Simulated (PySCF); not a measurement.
C3H4F2: geometry relaxation

- system: C3H4F2
- method: PBE0-D3(BJ)/def2-SVP geometry optimisation, gas phase (PySCF 2.14.0)

It belongs to a series of runs on one base structure; here: constitutional isomer.

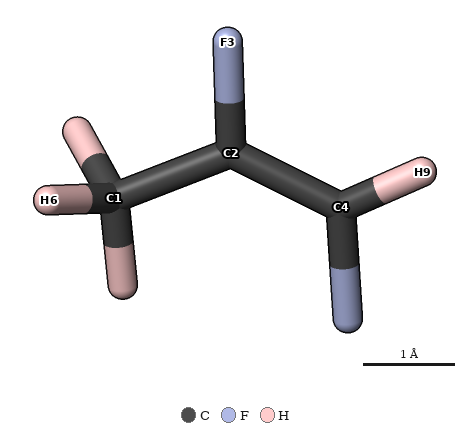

Fig. 1: The structure as given in the input (stick view, seen at a tilt; atoms are numbered from 1 in the order of the input). Bond lengths as drawn: C–C 1.35 to 1.47 Å, C–F 1.35 to 1.36 Å and C–H 1.05 to 1.12 Å.

Input
```
{"job": {"xc": "PBE0", "basis": "def2-SVP", "d3": "d3bj", "grid": 1, "shake": 0.01, "kind": "geom"}, "charge": 0, "multiplicity": 1}
C     -1.131860    -0.070900     0.046260
C      0.248840     0.418190     0.134810
F      0.375220     1.685520     0.581020
C      1.393990    -0.238120    -0.166390
F      1.303620    -1.508280    -0.629890
H     -1.627260     0.003360     1.020970
H     -1.169690    -1.066520    -0.329840
H     -1.697420     0.609930    -0.633840
H      2.362360     0.149670    -0.056840
```

The first line tells a small driver script what to run in PySCF; the rest is the geometry in Å.

Run on 1 CPU thread, shared host.

Command:
```bash
OMP_NUM_THREADS=1 python <driver script> task.json out
```

Log
```
step   0  E = -315.80647576  max force = 0.059998
step   1  E = -315.80951552  max force = 0.015389
step   2  E = -315.80885539  max force = 0.010571
step   3  E = -315.80992204  max force = 0.003277
step   4  E = -315.80996902  max force = 0.001474
step   5  E = -315.81004544  max force = 0.000457
step   6  E = -315.81007666  max force = 0.000668
step   7  E = -315.81012300  max force = 0.001060
step   8  E = -315.81014034  max force = 0.000738
step   9  E = -315.81015066  max force = 0.000194
optimisation converged
```

Trajectory as extended XYZ (Å, eV, eV/Å), 10 frames, from step=0 to step=9
```
9
Properties=species:S:1:pos:R:3:forces:R:3 step=0 energy=-8593.53192
C    -1.1319   -0.0709    0.0463   -0.3716   1.5730  -0.1719
C     0.2488    0.4182    0.1348    1.6508   0.0326   0.0353
F     0.3752    1.6855    0.5810   -0.1165  -0.3771  -0.1022
C     1.3940   -0.2381   -0.1664   -3.0852  -0.9180  -0.1653
F     1.3036   -1.5083   -0.6299    0.2907   0.6918   0.2676
H    -1.6273    0.0034    1.0210   -0.0453  -0.1234   0.2037
H    -1.1697   -1.0665   -0.3298   -0.0494  -1.1069  -0.3598
H    -1.6974    0.6099   -0.6338    0.1312  -0.3633   0.1933
H     2.3624    0.1497   -0.0568    1.5954   0.5914   0.0991
9
Properties=species:S:1:pos:R:3:forces:R:3 step=1 energy=-8593.61464
C    -1.1396   -0.0208   -0.1121    0.0163  -0.1658   0.0218
C     0.2569    0.4449    0.0497   -0.2181  -0.0642   0.0441
F     0.3900    1.7692    0.1958    0.0686  -0.0178  -0.0527
C     1.3576   -0.3020    0.0890    0.7913   0.4233   0.1704
F     1.3344   -1.6256    0.0070   -0.2131  -0.2325  -0.1329
H    -1.7115    0.1239    0.8215    0.0192  -0.0273  -0.0829
H    -1.1607   -1.0855   -0.3934    0.0022   0.1140   0.1204
H    -1.6374    0.5569   -0.9029   -0.0406   0.0651  -0.0518
H     2.3710    0.1216    0.2124   -0.4259  -0.0949  -0.0362
9
Properties=species:S:1:pos:R:3:forces:R:3 step=2 energy=-8593.59667
C    -1.1249   -0.0303   -0.1066    0.0091   0.0446  -0.0778
C     0.2635    0.4567    0.0631    0.2357   0.4290   0.0464
F     0.4038    1.7822    0.1870   -0.1585   0.0707   0.0886
C     1.3714   -0.2818    0.1050   -0.5436  -0.0374  -0.1721
F     1.2208   -1.5934   -0.0637    0.5267  -0.4325   0.0942
H    -1.7118    0.1260    0.8128   -0.0012   0.0193   0.0017
H    -1.1276   -1.0999   -0.3528    0.0132   0.0390   0.0422
H    -1.6224    0.5237   -0.9183    0.0007   0.0029   0.0090
H     2.3880    0.0994    0.2407   -0.0820  -0.1356  -0.0321
9
Properties=species:S:1:pos:R:3:forces:R:3 step=3 energy=-8593.62570
C    -1.1335   -0.0216   -0.1067    0.0139   0.0269  -0.0737
C     0.2601    0.4496    0.0617    0.0799   0.0235  -0.0121
F     0.3992    1.7754    0.1878   -0.0169  -0.0192   0.0879
C     1.3647   -0.2974    0.1008   -0.1685   0.0151  -0.1187
F     1.2924   -1.6200   -0.0583    0.0656  -0.0084   0.0824
H    -1.7169    0.1396    0.8138   -0.0047   0.0194   0.0081
H    -1.1479   -1.0901   -0.3535    0.0070  -0.0142   0.0274
H    -1.6266    0.5395   -0.9165    0.0090  -0.0111   0.0098
H     2.3692    0.1077    0.2378    0.0147  -0.0319  -0.0111
9
Properties=species:S:1:pos:R:3:forces:R:3 step=4 energy=-8593.62698
C    -1.1333   -0.0168   -0.1128   -0.0045   0.0059   0.0035
C     0.2609    0.4505    0.0563    0.0022   0.0095   0.0550
F     0.4050    1.7720    0.2142   -0.0171   0.0012  -0.0464
C     1.3606   -0.3010    0.0869    0.0373  -0.0061   0.0561
F     1.2888   -1.6275   -0.0237    0.0113  -0.0189  -0.0758
H    -1.7136    0.1418    0.8107   -0.0084   0.0139  -0.0090
H    -1.1485   -1.0852   -0.3626    0.0004   0.0086   0.0253
H    -1.6276    0.5481   -0.9182   -0.0006   0.0002  -0.0109
H     2.3684    0.1007    0.2161   -0.0206  -0.0142   0.0022
9
Properties=species:S:1:pos:R:3:forces:R:3 step=5 energy=-8593.62905
C    -1.1339   -0.0130   -0.1101   -0.0003  -0.0064  -0.0054
C     0.2619    0.4481    0.0617   -0.0235   0.0021   0.0184
F     0.4067    1.7701    0.2140    0.0103  -0.0031   0.0104
C     1.3602   -0.3059    0.0901    0.0204  -0.0068  -0.0168
F     1.2912   -1.6303   -0.0498   -0.0144   0.0037  -0.0078
H    -1.7186    0.1590    0.8081   -0.0018   0.0184  -0.0038
H    -1.1530   -1.0841   -0.3460   -0.0053  -0.0029   0.0114
H    -1.6212    0.5453   -0.9245    0.0034  -0.0070  -0.0101
H     2.3673    0.0935    0.2235    0.0112   0.0020   0.0037
9
Properties=species:S:1:pos:R:3:forces:R:3 step=6 energy=-8593.62990
C    -1.1342   -0.0074   -0.1088    0.0014   0.0104   0.0002
C     0.2635    0.4468    0.0664    0.0020  -0.0227   0.0025
F     0.4160    1.7671    0.2245   -0.0034  -0.0045   0.0235
C     1.3587   -0.3127    0.0881   -0.0001  -0.0097  -0.0344
F     1.2848   -1.6351   -0.0688   -0.0191   0.0147   0.0158
H    -1.7233    0.1817    0.8032    0.0001   0.0186  -0.0026
H    -1.1593   -1.0816   -0.3290   -0.0010  -0.0034   0.0031
H    -1.6131    0.5429   -0.9338    0.0021  -0.0096  -0.0099
H     2.3674    0.0809    0.2253    0.0179   0.0063   0.0017
9
Properties=species:S:1:pos:R:3:forces:R:3 step=7 energy=-8593.63117
C    -1.1342    0.0128   -0.1062    0.0066  -0.0385   0.0092
C     0.2710    0.4384    0.0786   -0.0300   0.0099  -0.0185
F     0.4355    1.7539    0.2609    0.0545   0.0071   0.0304
C     1.3566   -0.3358    0.0790   -0.0433   0.0064  -0.0359
F     1.2617   -1.6527   -0.1120   -0.0079   0.0148   0.0375
H    -1.7330    0.2553    0.7866    0.0116   0.0118  -0.0024
H    -1.1822   -1.0686   -0.2821   -0.0124  -0.0079  -0.0131
H    -1.5862    0.5402   -0.9613    0.0087  -0.0097  -0.0061
H     2.3714    0.0391    0.2236    0.0122   0.0061  -0.0011
9
Properties=species:S:1:pos:R:3:forces:R:3 step=8 energy=-8593.63164
C    -1.1339    0.0226   -0.1059   -0.0077   0.0379   0.0167
C     0.2736    0.4383    0.0835    0.0329  -0.0369  -0.0185
F     0.4605    1.7490    0.2793   -0.0307   0.0015   0.0067
C     1.3502   -0.3474    0.0743    0.0104  -0.0154  -0.0167
F     1.2433   -1.6621   -0.1240   -0.0139   0.0120   0.0273
H    -1.7364    0.2901    0.7770    0.0001   0.0028  -0.0023
H    -1.1926   -1.0615   -0.2620    0.0057   0.0010  -0.0084
H    -1.5732    0.5372   -0.9753   -0.0030  -0.0060  -0.0043
H     2.3692    0.0165    0.2201    0.0061   0.0030  -0.0004
9
Properties=species:S:1:pos:R:3:forces:R:3 step=9 energy=-8593.63192
C    -1.1338    0.0231   -0.1068   -0.0003   0.0093   0.0064
C     0.2744    0.4376    0.0811    0.0083  -0.0100  -0.0070
F     0.4580    1.7493    0.2744   -0.0048  -0.0005  -0.0032
C     1.3513   -0.3478    0.0753   -0.0031  -0.0032  -0.0001
F     1.2421   -1.6636   -0.1124   -0.0029   0.0034   0.0097
H    -1.7349    0.2876    0.7778    0.0009   0.0026  -0.0010
H    -1.1928   -1.0603   -0.2676    0.0015   0.0009  -0.0018
H    -1.5742    0.5403   -0.9741    0.0000  -0.0015  -0.0026
H     2.3706    0.0165    0.2193    0.0005  -0.0010  -0.0004
```

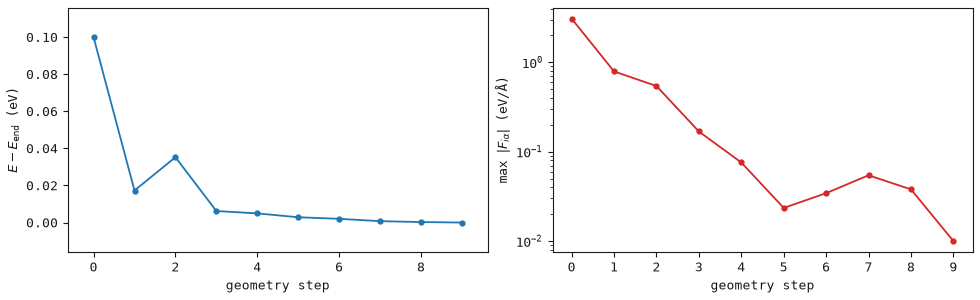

Fig. 2: Progress of the relaxation, step by step (steps are counted from 0).

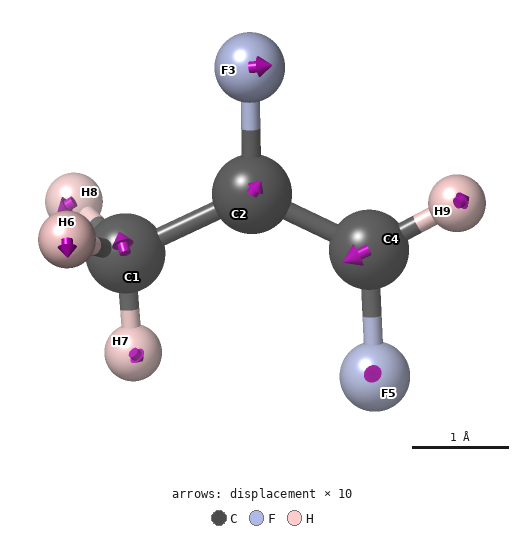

Fig. 3: The starting structure with the displacements as pink arrows, magnified 10 times (ball-and-stick view, seen at a tilt). The two geometries are laid on each other by the best rigid fit. After 9 geometry steps the energy has fallen by 0.100 eV. The largest force component goes from 3.1 to 0.01 eV/Å. C4 moves most after the best rigid fit: 0.031 Å. By element the largest moves are C 0.031 Å, F 0.025 Å, H 0.021 Å. Among the contacts that change: C4–H9 1.049 → 1.092 Å, C1–H7 1.065 → 1.097 Å, C4–F5 1.355 → 1.334 Å, C2–C4 1.354 → 1.333 Å. Among the angles that change: C2–C4–F5 118.3° → 121.1°, C2–C1–H8 108.1° → 110.4°, H6–C1–H7 111.2° → 109.0°. (Atoms are counted from 1 in the order of the input.)

Summary

- outcome: converged
- total energy: −315.810151 hartree
- dipole moment: 0.65 D
- point group: Cs
- wall time: 15 s
- peak memory: 0.39 GiB

Hardware used: one thread of Intel Xeon 6975P-C. The machine was shared with other jobs.
